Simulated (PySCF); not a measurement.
# MP2/6-311G(d,p) run of CSe (SMILES [C][Se])

Aim: the vertical singlet–triplet gap of CSe at MP2/6-311G**, from 2 runs. 

The calculation is run with PySCF 2.14.0.

## 1. The system as given

The species is CSe (2 atoms), meant as a singlet with charge 0. SMILES: `[C][Se]`. Geometry: a GFN2-xTB relaxation, a rough one for these elements and not checked as a minimum.

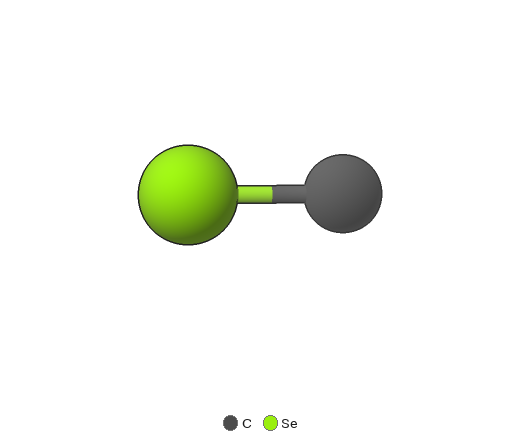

The structure, seen from a chosen angle (carbon dark grey, selenium green).

## 2. The energy at MP2/6-311G(d,p)

File input.xyz:

```xyz
2

C      0.000000     0.000000     0.000000
Se     0.000000     0.000000     1.654260
```

File job.py:

```python
# CSe
from pyscf import gto, mp

mol = gto.Mole()
mol.atom = 'input.xyz'
mol.basis = '6-311g**'
mol.spin = 0
mol.max_memory = 1860
mol.verbose = 4
mol.charge = 0
mol.build()

mf = mol.RHF()
mf.conv_tol = 1e-10
mf.kernel()
if not mf.converged:
    mf = mf.newton().run(mf.mo_coeff, mf.mo_occ)

pt = mp.MP2(mf, frozen=10).run()
etot = pt.e_tot
print('Final energy', etot)
```

Launch:

```console
$ OMP_NUM_THREADS=1 python job.py
```

The program printed:

```text
PySCF version 2.14.0

[INPUT] num. atoms = 2
[INPUT] num. electrons = 40
[INPUT] charge = 0
[INPUT] spin (= nelec alpha-beta = 2S) = 0
[INPUT] symmetry False subgroup None
[INPUT] Mole.unit = angstrom
[INPUT] Symbol           X                Y                Z      unit          X                Y                Z       unit  Magmom
[INPUT]  1 C      0.000000000000   0.000000000000   0.000000000000 AA    0.000000000000   0.000000000000   0.000000000000 Bohr   0.0
[INPUT]  2 Se     0.000000000000   0.000000000000   1.654260000000 AA    0.000000000000   0.000000000000   3.126098338823 Bohr   0.0

nuclear repulsion = 65.2570642025316
number of shells = 26
number of NR pGTOs = 115
number of NR cGTOs = 62
basis = 6-311g**
ecp = {}

******** <class 'pyscf.scf.hf.RHF'> ********
method = RHF
initial guess = minao
damping factor = 0
level_shift factor = 0
DIIS = <class 'pyscf.scf.diis.CDIIS'>
diis_start_cycle = 1
diis_space = 8
diis_damp = 0
SCF conv_tol = 1e-10
SCF conv_tol_grad = None
SCF max_cycles = 50
direct_scf = True
direct_scf_tol = 1e-13
Set gradient conv threshold to 1e-05
Initial guess from minao.
init E= -2434.74123260006
  HOMO = -0.259392296110825  LUMO = -0.0182858180830371  gap/eV = 6.56084
cycle= 1 E= -2437.53232303868  delta_E= -2.79  |g|= 0.993  |ddm|= 1.56
  HOMO = -0.455297190644351  LUMO = -0.000719136138183568  gap/eV = 12.36970
cycle= 2 E= -2437.55150024925  delta_E= -0.0192  |g|= 0.353  |ddm|= 0.551
  HOMO = -0.413876855953648  LUMO = 0.0659945890203196  gap/eV = 13.05797
cycle= 3 E= -2437.57077094315  delta_E= -0.0193  |g|= 0.147  |ddm|= 0.356
  HOMO = -0.426414752897615  LUMO = 0.0480749503101943  gap/eV = 12.91152
cycle= 4 E= -2437.5773029769  delta_E= -0.00653  |g|= 0.0427  |ddm|= 0.161
  HOMO = -0.427074067154534  LUMO = 0.0511567014402928  gap/eV = 13.01332
cycle= 5 E= -2437.57767505212  delta_E= -0.000372  |g|= 0.0109  |ddm|= 0.0308
  HOMO = -0.427352415093528  LUMO = 0.0517063683275221  gap/eV = 13.03585
cycle= 6 E= -2437.57777631358  delta_E= -0.000101  |g|= 0.0032  |ddm|= 0.0325
  HOMO = -0.427027173592889  LUMO = 0.0515757099142033  gap/eV = 13.02345
cycle= 7 E= -2437.57778479263  delta_E= -8.48e-06  |g|= 0.000746  |ddm|= 0.00976
  HOMO = -0.427128962817509  LUMO = 0.0514929985814146  gap/eV = 13.02397
cycle= 8 E= -2437.577785266  delta_E= -4.73e-07  |g|= 0.000118  |ddm|= 0.00259
  HOMO = -0.427102369785887  LUMO = 0.0515129254141231  gap/eV = 13.02379
cycle= 9 E= -2437.57778527125  delta_E= -5.25e-09  |g|= 1.45e-05  |ddm|= 0.000278
  HOMO = -0.42710357897009  LUMO = 0.0515094486941874  gap/eV = 13.02372
cycle= 10 E= -2437.57778527133  delta_E= -8.28e-11  |g|= 2.83e-06  |ddm|= 3.59e-05
  HOMO = -0.427103155422866  LUMO = 0.0515092708892414  gap/eV = 13.02371
Extra cycle  E= -2437.57778527134  delta_E= -7.28e-12  |g|= 1.81e-06  |ddm|= 6.92e-06
converged SCF energy = -2437.57778527134

******** <class 'pyscf.mp.mp2.RMP2'> ********
nocc = 10, nmo = 52
frozen orbitals 10
E(RMP2) = -2437.96601556843  E_corr = -0.388230297088901
E(SCS-RMP2) = -2437.94054284055  E_corr = -0.362757569216067
E_corr(same-spin) = -0.118983216104556
E_corr(oppo-spin) = -0.269247080984346
Final energy -2437.9660155684255
```

Wall time 1.2 s (1 thread of Arm Neoverse V1, shared host); peak memory 0.14 GiB.

## 3. The triplet, same level

File input.py:

```python
from pyscf import gto, mp

mol = gto.Mole()
mol.atom = '''
C        0.000000       0.000000       0.000000
Se       0.000000       0.000000       1.654260
'''
mol.max_memory = 1860
mol.basis = '6-311g**'
mol.spin = 2
mol.verbose = 4
mol.build()

mf = mol.UHF()
mf.conv_tol = 1e-10
mf.kernel()
if not mf.converged:
    mf = mf.newton().run(mf.mo_coeff, mf.mo_occ)

pt = mp.MP2(mf, frozen=10).run()
energy = pt.e_tot
print('Final energy', energy)
```

Launch:

```console
$ OMP_NUM_THREADS=1 python input.py
```

The program printed:

```text
PySCF version 2.14.0

[INPUT] num. atoms = 2
[INPUT] num. electrons = 40
[INPUT] charge = 0
[INPUT] spin (= nelec alpha-beta = 2S) = 2
[INPUT] symmetry False subgroup None
[INPUT] Mole.unit = angstrom
[INPUT] Symbol           X                Y                Z      unit          X                Y                Z       unit  Magmom
[INPUT]  1 C      0.000000000000   0.000000000000   0.000000000000 AA    0.000000000000   0.000000000000   0.000000000000 Bohr   0.0
[INPUT]  2 Se     0.000000000000   0.000000000000   1.654260000000 AA    0.000000000000   0.000000000000   3.126098338823 Bohr   0.0

nuclear repulsion = 65.2570642025316
number of shells = 26
number of NR pGTOs = 115
number of NR cGTOs = 62
basis = 6-311g**
ecp = {}

[... 18 lines left out ...]
[... the frontier-level lines of each cycle are left out ...]
[... 3 lines left out ...]
[... 74 lines left out ...]
converged SCF energy = -2437.51454840361  <S^2> = 2.4726001  2S+1 = 3.3000606
[... 1 line left out ...]
******** <class 'pyscf.mp.ump2.UMP2'> ********
nocc = (np.int64(11), np.int64(9)), nmo = (52, 52)
frozen orbitals 10
E(UMP2) = -2437.83159853089  E_corr = -0.317050127278808
E(SCS-UMP2) = -2437.8020683952  E_corr = -0.287519991595
E_corr(same-spin) = -0.107238647468734
E_corr(oppo-spin) = -0.209811479810074
Final energy -2437.831598530886
```

Wall time 1.7 s (1 thread of Arm Neoverse V1, shared host); peak memory 0.14 GiB.

## 4. Summary of results

At MP2/6-311G**, 10 core orbitals frozen:

| quantity | value |
| --- | --- |
| singlet: total energy | -2437.96602 Eh |
| singlet: dipole moment (Hartree–Fock density) | 1.80 D |
| singlet: HOMO energy (Hartree–Fock orbitals) | -11.62 eV |
| singlet: LUMO energy (Hartree–Fock orbitals) | 1.40 eV |
| singlet: HOMO–LUMO gap (Hartree–Fock orbitals) | 13.02 eV |
| singlet: correlation energy (10 core orbitals frozen) | -388.2 mEh |
| triplet: total energy | -2437.83160 Eh |
| triplet: dipole moment (Hartree–Fock density) | 0.23 D |
| triplet: HOMO energy (Hartree–Fock orbitals) (highest over α and β) | -8.22 eV |
| triplet: LUMO energy (Hartree–Fock orbitals) (lowest over α and β) | 0.59 eV |
| triplet: correlation energy (10 core orbitals frozen) | -317.1 mEh |
| triplet: ⟨S²⟩ of the reference determinant | 2.473 |
| vertical energy of the triplet above the singlet | 3.658 eV |

**Reading.** At this shape the triplet lies 3.66 eV (353 kJ/mol) above the singlet. ⟨S²⟩ (triplet) is 2.47 where a pure triplet has 2.00: the reference is spin-contaminated.
